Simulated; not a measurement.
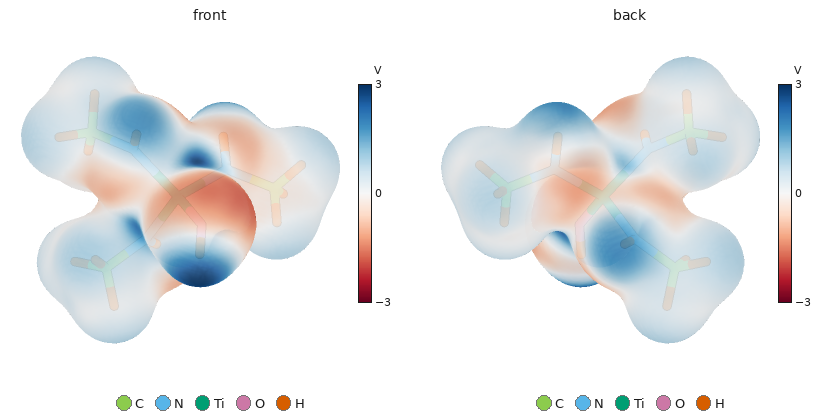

*C$_{3}$H$_{13}$N$_{3}$OTi (SMILES C[NH][Ti]([OH])([NH]C)[NH]C). The molecular electrostatic potential painted on the density surface at 0.004 e/bohr³, seen from the front and from behind; the colour scale runs from red (negative) to blue (positive).*

Geometry: PBE0-D4/def2-TZVP.

The calculation used an electronic-structure code, RKS PBE0-D4/def2-TZVPP.

```
atom    x (Å)    y (Å)    z (Å)
   C  -2.6558  -1.7304  -0.2508
   N  -1.2678  -1.5373   0.0980
  Ti  -0.4277   0.1253   0.4048
   O  -1.5619   1.3014   1.2004
   N   1.1175  -0.1349   1.4646
   C   2.4759  -0.4597   1.1015
   N   0.1947   0.6900  -1.2886
   C   0.8983   1.9257  -1.5376
   H  -3.1408  -0.7621  -0.4010
   H  -3.2185  -2.2532   0.5329
   H  -2.7725  -2.2981  -1.1833
   H  -0.7978  -2.4080   0.3051
   H  -1.8693   2.1976   1.0813
   H   1.0229   0.0317   2.4600
   H   2.5514  -0.5558   0.0165
   H   2.8080  -1.4109   1.5385
   H   3.1898   0.3134   1.4145
   H   0.0333   0.1544  -2.1293
   H   1.8763   1.7613  -2.0083
   H   1.0871   2.4460  -0.5935
   H   0.3323   2.6144  -2.1785
```

Question: Describe the electrostatic potential map.

Answer: The most negative region (about −1.7 V, or −39 kcal/mol for a unit charge) lies over O4, the most positive (about +2.8 V, or +65 kcal/mol for a unit charge) over Ti3 and H13. O4 is a likely acceptor of a hydrogen bond.

Timing: the PBE0-D4/def2-TZVPP single point behind this (21 atoms in its input) took 4.4 s of wall time on one NVIDIA H100 GPU, with 4 threads of AMD EPYC 7R13. Command: `dft run in.yaml --threads 4 --pin off --events-out ev --progress --plain --max-ram 66560MiB --backend cuda --devices 0, --max-vram 37GiB`. The host and GPU were shared with other jobs. The program was a development build.
